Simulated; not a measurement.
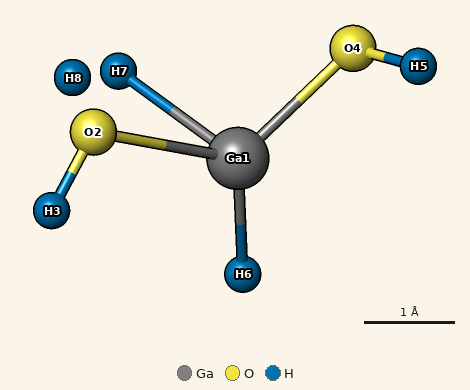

**Figure 1.** The input geometry (ball-and-stick view, seen at a tilt; atoms are numbered from 1 in the order of the input). Sticks mark near contacts. Bond lengths as drawn: Ga–H 1.57 to 1.87 Å, Ga–O 1.79 to 2.14 Å and H–O 1.01 Å.

## Geometry relaxation of GaH5O2

System: GaH5O2.
Method: RKS B3LYP-D4/def2-SVP.

The input holds or restrains some coordinates. It belongs to a series of runs on one base structure; here: pulled along the bonds that form and break, towards end A. Figures and captions count atoms from 1; the log counts them from 0 in places.

Input file
```yaml
crystal:
  periodic: [false, false, false]
  atoms:
    - { symbol: Ga, position_ang: [0.0, 0.0, 0.0] }
    - { symbol: O, position_ang: [0.0, 0.0, 2.14] }
    - { symbol: H, position_ang: [-0.9095, -0.2814, 2.4771] }
    - { symbol: O, position_ang: [1.5501, 0.0, -0.895] }
    - { symbol: H, position_ang: [1.85, -0.9519, -1.0499] }
    - { symbol: H, position_ang: [-1.3596, 0.0, -0.785] }
    - { symbol: H, position_ang: [0.0838, 1.7726, 0.5897] }
    - { symbol: H, position_ang: [0.0648, 1.3714, 1.5381] }
basis:
  gaussian: { orbitals: def2-SVP }
hamiltonian:
  xc: b3lyp
  dispersion: d4
relax:
  f_tol: 0.15
  max_steps: 25
  restrain:
    - { distance: [0, 6], at: 2.77, k: 30.0 }
    - { distance: [7, 1], at: 2.21, k: 30.0 }
    - { distance: [0, 1], at: 1.79, k: 30.0 }
    - { distance: [7, 6], at: 0.66, k: 30.0 }
```

Hardware: 2 threads of Intel Xeon (Granite Rapids), 32 GiB of memory available, shared host.

Launch command:
```bash
dft run input.yaml --threads 2 --pin off --max-ram 3072MiB --backend cpu --events-out ev --progress --plain --runs-dir out
```

Log
```
The last accepted step is kept in [file] (removed where the run ends without a failure and the disk answers)
Engine: dft, x86_64-unknown-linux-gnu
Functional definition: B3LYP
  parameter a0 = 0.2
  parameter ax = 0.72
  parameter ac = 0.81
  exchange = (1 - a0 - ax)*slater_x + ax*b88_x + a0*exact_x
  correlation = (1 - ac)*vwn_rpa_c + ac*lyp_c
893 factors; integrals over basis functions are off by at most 3.4e-4 eV
mean field evaluation 1: about -56533.7254 eV, gradient 7.6e1 eV
mean field evaluation 2: about -56480.6491 eV, gradient 1.7e2 eV
mean field evaluation 4: about -56543.6966 eV, gradient 1.2e1 eV
mean field evaluation 8: about -56543.9435 eV, gradient 1.9e-1 eV
mean field -56543.94357603 eV, -2077.9515995576 hartree, gradient 2.3e-5 eV, S^2 0.000000; 0 other end points of the search recorded, 0 dependent functions left out
the calculation of the forces begins
reference -56543.94381573 eV, -2077.9516083664 hartree; 26, 26 occupied and 59, 59 virtual orbitals, 893 factors
relax step   1: F+E_penalty+E_count = -56544.14113875 eV  Δ(F+E_penalty+E_count) = +0.000e0 eV  max|allowed force component| = 2.311e0 eV/Å  E_restraint = 23.62178253 eV  max|allowed force component, restraints' pulls added| = 2.453e1 eV/Å  Δτ_max = 0.0000 Å  (25 SCF iters, accepted)
  distance Ga 0 - H 6 = 1.8700 Å
  distance H 7 - O 1 = 1.4991 Å
  distance Ga 0 - O 1 = 2.1400 Å
  distance H 7 - H 6 = 1.0299 Å
these checks for a lower state are left out or cut short: starts, cluster_reference, orbital_swaps, neighbouring_geometries, increment
893 factors; integrals over basis functions are off by at most 2.9e-4 eV
mean field evaluation 16: about -56543.8164 eV, gradient 1.3e1 eV
mean field -56544.47048533 eV, -2077.9709631171 hartree, gradient 5.5e-5 eV, S^2 0.000000; 0 other end points of the search recorded, 0 dependent functions left out
[... from here on the field's lines of each further geometry are left out, up to the last ...]
relax step   2: F+E_penalty+E_count = -56544.65409221 eV  Δ(F+E_penalty+E_count) = -5.130e-1 eV  max|allowed force component| = 2.077e0 eV/Å  E_restraint = 9.73103210 eV  max|allowed force component, restraints' pulls added| = 1.609e1 eV/Å  Δτ_max = 0.1949 Å  (30 SCF iters, accepted)
relax step   3: F+E_penalty+E_count = -56544.98817902 eV  Δ(F+E_penalty+E_count) = -3.341e-1 eV  max|allowed force component| = 1.883e0 eV/Å  E_restraint = 1.77352626 eV  max|allowed force component, restraints' pulls added| = 8.669e0 eV/Å  Δτ_max = 0.1946 Å  (29 SCF iters, accepted)
relax step   4: F+E_penalty+E_count = -56545.27563266 eV  Δ(F+E_penalty+E_count) = -2.875e-1 eV  max|allowed force component| = 1.671e0 eV/Å  E_restraint = 0.06335759 eV  max|allowed force component, restraints' pulls added| = 1.846e0 eV/Å  Δτ_max = 0.1990 Å  (28 SCF iters, accepted)
relax step   5: F+E_penalty+E_count = -56545.49116782 eV  Δ(F+E_penalty+E_count) = -2.155e-1 eV  max|allowed force component| = 1.030e0 eV/Å  E_restraint = 0.09082139 eV  max|allowed force component, restraints' pulls added| = 8.954e-1 eV/Å  Δτ_max = 0.2000 Å  (29 SCF iters, accepted)
relax step   6: F+E_penalty+E_count = -56545.55666232 eV  Δ(F+E_penalty+E_count) = -6.549e-2 eV  max|allowed force component| = 4.925e-1 eV/Å  E_restraint = 0.19904140 eV  max|allowed force component, restraints' pulls added| = 2.771e0 eV/Å  Δτ_max = 0.1932 Å  (27 SCF iters, rejected (line search))
relax step   7: F+E_penalty+E_count = -56545.54235446 eV  Δ(F+E_penalty+E_count) = -5.119e-2 eV  max|allowed force component| = 1.208e0 eV/Å  E_restraint = 0.07372370 eV  max|allowed force component, restraints' pulls added| = 4.777e-1 eV/Å  Δτ_max = 0.0966 Å  (27 SCF iters, accepted)
relax step   8: F+E_penalty+E_count = -56545.58166743 eV  Δ(F+E_penalty+E_count) = -3.931e-2 eV  max|allowed force component| = 1.345e0 eV/Å  E_restraint = 0.06322952 eV  max|allowed force component, restraints' pulls added| = 7.476e-1 eV/Å  Δτ_max = 0.0983 Å  (28 SCF iters, accepted)
relax step   9: F+E_penalty+E_count = -56545.65041853 eV  Δ(F+E_penalty+E_count) = -6.875e-2 eV  max|allowed force component| = 1.407e0 eV/Å  E_restraint = 0.06006520 eV  max|allowed force component, restraints' pulls added| = 6.526e-1 eV/Å  Δτ_max = 0.1500 Å  (28 SCF iters, accepted)
relax step  10: F+E_penalty+E_count = -56545.71347132 eV  Δ(F+E_penalty+E_count) = -6.305e-2 eV  max|allowed force component| = 1.485e0 eV/Å  E_restraint = 0.05642344 eV  max|allowed force component, restraints' pulls added| = 6.018e-1 eV/Å  Δτ_max = 0.2000 Å  (29 SCF iters, accepted)
the calculation of the forces begins
reference -56545.54307520 eV, -2078.0103800680 hartree; 26, 26 occupied and 59, 59 virtual orbitals, 893 factors
relax step  11: F+E_penalty+E_count = -56545.72466112 eV  Δ(F+E_penalty+E_count) = -1.119e-2 eV  max|allowed force component| = 1.495e0 eV/Å  E_restraint = 0.05644344 eV  max|allowed force component, restraints' pulls added| = 1.204e-1 eV/Å  Δτ_max = 0.1414 Å  (28 SCF iters, accepted)
  distance Ga 0 - H 6 = 2.7719 Å
  distance H 7 - O 1 = 2.2204 Å
  distance Ga 0 - O 1 = 1.7940 Å
  distance H 7 - H 6 = 0.7203 Å
893 factors; integrals over basis functions are off by at most 6.7e-4 eV
mean field evaluation 96: about -56545.5428 eV, gradient 7.1e-5 eV
```

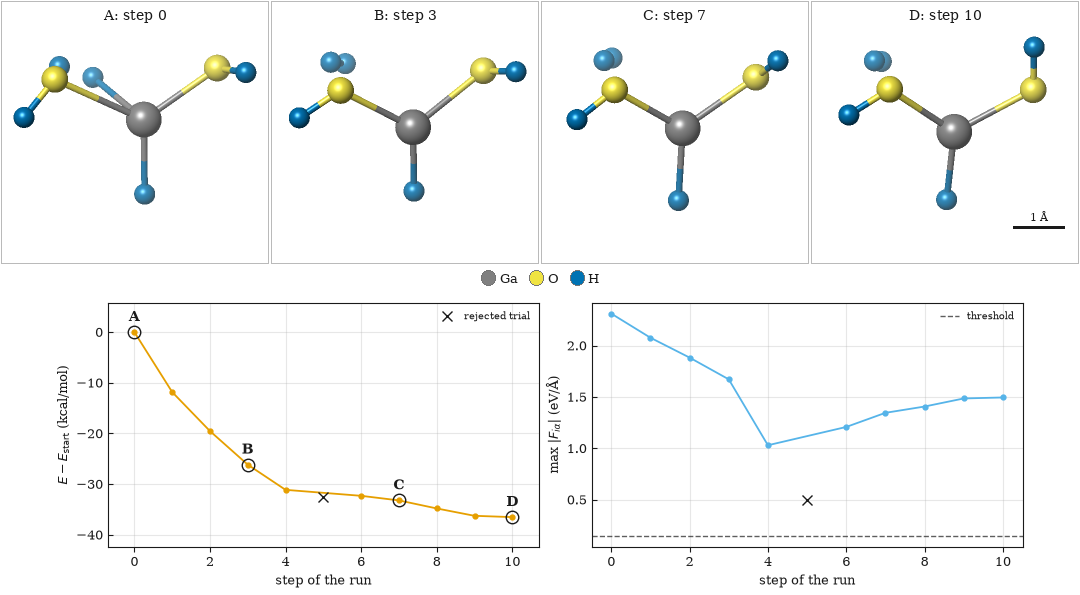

**Figure 2.** Frames of the restrained relaxation (ball-and-stick view, seen at a tilt) above the curves, on which the letters mark them (the first geometry is step 0 here and step 1 in the log).

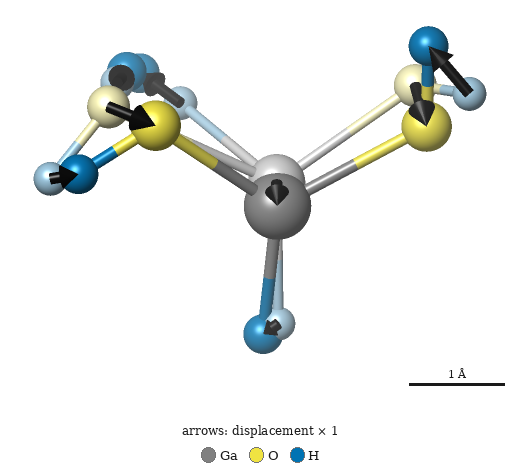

**Figure 3.** Start (faint) and end (solid) with the displacements as black arrows, at true length (ball-and-stick view, seen at a tilt). The two geometries are laid on each other by the best rigid fit. After 10 geometry steps the energy has fallen by 36.5 kcal/mol. Largest force component: 2.3 eV/Å at the start, 1.5 eV/Å at the end. The line search rejected the trial step at point 5 (counted from 0) and went back. H5 moves most after the best rigid fit: 0.66 Å. Largest moves by element: H 0.66 Å, O 0.58 Å, Ga 0.32 Å. Distances before and after: Ga1–H7 1.870 → 2.772 Å, Ga1–O2 2.140 → 1.794 Å, H7–H8 1.030 → 0.720 Å, O2–H3 1.010 → 0.965 Å. New bonds form: H7–H8 (1.03 → 0.72 Å). Among the angles that change: O2–Ga1–H6 120.0° → 126.3°, Ga1–O4–H5 109.5° → 115.4°, O2–Ga1–O4 120.0° → 114.3°. (Atoms are counted from 1 in the order of the input.)

```
mean field -56545.54284239 eV, -2078.0103715125 hartree, gradient 1.9e-5 eV, S^2 0.000000; 1 other end points of the search recorded, 0 dependent functions left out
the calculation of the forces begins
reference -56545.54307520 eV, -2078.0103800680 hartree; 26, 26 occupied and 59, 59 virtual orbitals, 893 factors
Total energy: -56545.72489393 eV, -2078.0170617830 hartree
Atom 0 at    -0.186194    -0.258166    -0.011089 Å, force    -0.145653    -0.013547    -0.223765 eV/Å
Atom 1 at     0.099847    -0.423082     1.752231 Å, force     0.037496    -0.249230     0.143689 eV/Å
Atom 2 at    -0.706357    -0.411198     2.282342 Å, force    -0.022726     0.009685     0.073909 eV/Å
Atom 3 at     1.264873    -0.491616    -1.012688 Å, force     0.097648     0.018976    -0.066758 eV/Å
Atom 4 at     2.082775    -0.654664    -0.524946 Å, force    -0.031334    -0.025060     0.032868 eV/Å
Atom 5 at    -1.545923     0.054352    -0.697639 Å, force     0.032707    -0.052690     0.028454 eV/Å
Atom 6 at     0.110590     2.340830     0.905858 Å, force    -0.104259     1.494922    -1.009381 eV/Å
Atom 7 at     0.159990     1.754243     1.320931 Å, force     0.136121    -1.183054     1.020985 eV/Å
Dipole moment:    -0.237930     0.022397     0.249331 e Å
```

Trajectory as extended XYZ (Å, eV, eV/Å), 11 frames, from step=1 to step=11
```
8
Properties=species:S:1:pos:R:3:forces:R:3 step=1 energy=-56544.14114
Ga    0.0000    0.0000    0.0000   -0.4630   1.0670   1.5723
O     0.0000    0.0000    2.1400   -1.3510  -0.3949  -1.2900
H    -0.9095   -0.2814    2.4771    1.5386   0.5413  -0.5321
O     1.5501    0.0000   -0.8950    0.7269  -2.3114   0.0007
H     1.8500   -0.9519   -1.0499   -0.3122   1.8078   0.1390
H    -1.3596    0.0000   -0.7850   -0.0300  -0.3676   0.2836
H     0.0838    1.7726    0.5897    0.0824   0.0334   1.5395
H     0.0648    1.3714    1.5381   -0.1917  -0.3756  -1.7131
8
Properties=species:S:1:pos:R:3:forces:R:3 step=2 energy=-56544.65409
Ga   -0.0080   -0.1556    0.0351   -0.4291   0.9720   2.0766
O    -0.0067   -0.1156    2.0915   -0.7660  -0.8810  -1.7255
H    -0.9068   -0.2813    2.4761    0.9496   0.0314  -0.5919
O     1.5446   -0.0172   -0.8867   -0.0427  -1.4988   0.3809
H     1.8535   -0.9431   -1.0523    0.0492   1.0217   0.0104
H    -1.3590   -0.0060   -0.7804    0.1430  -0.3017   0.3022
H     0.0921    1.9288    0.7059    0.0444   0.0439   0.7428
H     0.0699    1.5007    1.4257    0.0517   0.6126  -1.1956
8
Properties=species:S:1:pos:R:3:forces:R:3 step=3 energy=-56544.98818
Ga   -0.0225   -0.3187    0.0965   -0.3261   1.4228   1.0169
O    -0.0157   -0.2643    2.0164   -0.5220  -0.6904  -1.2604
H    -0.8989   -0.2899    2.4613    0.8264  -0.1037  -0.7362
O     1.5261   -0.0359   -0.8685   -0.7447  -1.1128   0.8531
H     1.8591   -0.9338   -1.0536    0.3424   0.4045  -0.1437
H    -1.3515   -0.0110   -0.7716    0.3566  -0.4828   0.4743
H     0.0998    2.0803    0.7725    0.0824   1.5910  -1.8831
H     0.0832    1.6840    1.3619   -0.0149  -1.0285   1.6790
8
Properties=species:S:1:pos:R:3:forces:R:3 step=4 energy=-56545.27563
Ga   -0.0928   -0.3524    0.0998    1.6529   0.7757   0.3104
O    -0.0136   -0.3668    1.8942   -0.5948  -0.3670   0.5497
H    -0.8655   -0.3080    2.3866    0.7791  -0.1505  -0.6149
O     1.4831   -0.0873   -0.8089   -0.6022  -0.8679   0.5734
H     1.8660   -0.9492   -1.0440    0.1944   0.3145  -0.0218
H    -1.2990   -0.0862   -0.7019   -1.4615  -0.0387  -0.7331
H     0.1110    2.2693    0.8337    0.0640   1.6714  -1.6608
H     0.0903    1.7912    1.3557   -0.0318  -1.3375   1.5972
8
Properties=species:S:1:pos:R:3:forces:R:3 step=5 energy=-56545.49117
Ga   -0.1003   -0.1714    0.0994    0.6500  -0.3869  -0.4567
O     0.0141   -0.3469    1.8795   -0.3985  -0.3094   0.4022
H    -0.8462   -0.4954    2.3196    0.4906   0.1451  -0.2475
O     1.4658   -0.1547   -0.8113   -0.2796  -0.1314   0.1783
H     1.9208   -1.0011   -0.9461   -0.1300   0.2543   0.1912
H    -1.4261   -0.1473   -0.6744   -0.3623   0.1262  -0.1343
H     0.1364    2.4456    0.9183    0.0310   1.0297  -0.6529
H     0.1152    1.7819    1.2301   -0.0011  -0.7276   0.7197
8
Properties=species:S:1:pos:R:3:forces:R:3 step=6 energy=-56545.55666 accepted=F
Ga   -0.1215   -0.2783    0.0564    0.4925   0.2980  -0.0912
O     0.0187   -0.3336    1.8482   -0.2087  -0.3859   0.1940
H    -0.8251   -0.4308    2.3207    0.2442   0.0244  -0.1590
O     1.4451   -0.1464   -0.8325   -0.2813  -0.3466   0.1234
H     1.9439   -0.9721   -0.9192    0.0322   0.1957   0.1037
H    -1.4493   -0.1406   -0.7100   -0.3017  -0.0484  -0.0984
H     0.1437    2.3662    0.8392   -0.0083  -0.0780   0.2483
H     0.1243    1.8463    1.4121    0.0311   0.3410  -0.3209
8
Properties=species:S:1:pos:R:3:forces:R:3 step=7 energy=-56545.54235
Ga   -0.1230   -0.2048    0.0703    0.3794  -0.1774  -0.3075
O     0.0211   -0.3582    1.8513   -0.2186  -0.2976   0.2992
H    -0.8308   -0.4712    2.3066    0.2834   0.0685  -0.1311
O     1.4317   -0.1501   -0.8360   -0.1419  -0.2486   0.0123
H     1.9641   -0.9608   -0.8698   -0.1201   0.2798   0.1781
H    -1.4774   -0.1407   -0.6671   -0.2040   0.0842  -0.0947
H     0.1567    2.4146    0.8999    0.0313   1.2079  -0.7908
H     0.1373    1.7819    1.2598   -0.0096  -0.9167   0.8344
8
Properties=species:S:1:pos:R:3:forces:R:3 step=8 energy=-56545.58167
Ga   -0.1363   -0.2265    0.0391    0.0166  -0.0304  -0.1600
O     0.0380   -0.3615    1.8209   -0.0078  -0.3028   0.1572
H    -0.8018   -0.4550    2.2921    0.0642   0.0196  -0.0143
O     1.3945   -0.1742   -0.8853    0.3715  -0.7476  -0.0569
H     2.0012   -0.9390   -0.7814   -0.4327   0.7244   0.0914
H    -1.5152   -0.1219   -0.6702   -0.0313   0.0514  -0.0313
H     0.1574    2.3926    0.8950    0.0291   1.3454  -0.9456
H     0.1417    1.7963    1.3048   -0.0096  -1.0599   0.9594
8
Properties=species:S:1:pos:R:3:forces:R:3 step=9 energy=-56545.65042
Ga   -0.1660   -0.2358    0.0047    0.1270  -0.0094  -0.2174
O     0.0708   -0.3883    1.7776   -0.0083  -0.2866   0.1613
H    -0.7498   -0.4168    2.2879    0.0346  -0.0142  -0.0021
O     1.3472   -0.2515   -0.9545    0.2983  -0.6526   0.1395
H     2.0406   -0.8756   -0.6513   -0.4831   0.6170  -0.0688
H    -1.5485   -0.0757   -0.6866    0.0095   0.0471  -0.0151
H     0.1419    2.3681    0.9048   -0.0101   1.4067  -0.9926
H     0.1435    1.7863    1.3325    0.0321  -1.1080   0.9951
8
Properties=species:S:1:pos:R:3:forces:R:3 step=10 energy=-56545.71347
Ga   -0.1884   -0.2322   -0.0405   -0.2720   0.0236   0.0079
O     0.1441   -0.4088    1.7109   -0.1322  -0.2931   0.3399
H    -0.6386   -0.4354    2.2784    0.0751   0.0168  -0.0089
O     1.2881   -0.4398   -0.9874    0.6018  -0.2486  -0.1825
H     2.0469   -0.7855   -0.4849   -0.3016   0.2073  -0.1455
H    -1.5538    0.0742   -0.7060    0.0014  -0.0177  -0.0150
H     0.0624    2.3589    0.9103   -0.1348   1.4853  -1.0085
H     0.1188    1.7792    1.3342    0.1623  -1.1738   1.0127
8
Properties=species:S:1:pos:R:3:forces:R:3 step=11 energy=-56545.72466
Ga   -0.1862   -0.2582   -0.0111   -0.1457  -0.0135  -0.2238
O     0.0998   -0.4231    1.7522    0.0375  -0.2492   0.1437
H    -0.7064   -0.4112    2.2823   -0.0227   0.0097   0.0739
O     1.2649   -0.4916   -1.0127    0.0976   0.0190  -0.0668
H     2.0828   -0.6547   -0.5249   -0.0313  -0.0251   0.0329
H    -1.5459    0.0544   -0.6976    0.0327  -0.0527   0.0285
H     0.1106    2.3408    0.9059   -0.1043   1.4949  -1.0094
H     0.1600    1.7542    1.3209    0.1361  -1.1831   1.0210
```

Key numbers

| quantity | value |
| --- | --- |
| outcome | converged under the restraints of the input |
| total energy | −56545.7249 eV |
| mean-field energy | −56545.5431 eV |
| largest force (length of the vector) at the end, held atoms and coordinates included | 1.807 eV/Å |
| wall time | 11 s (CPU time 20 s) |
| peak memory | 0.19 GiB |
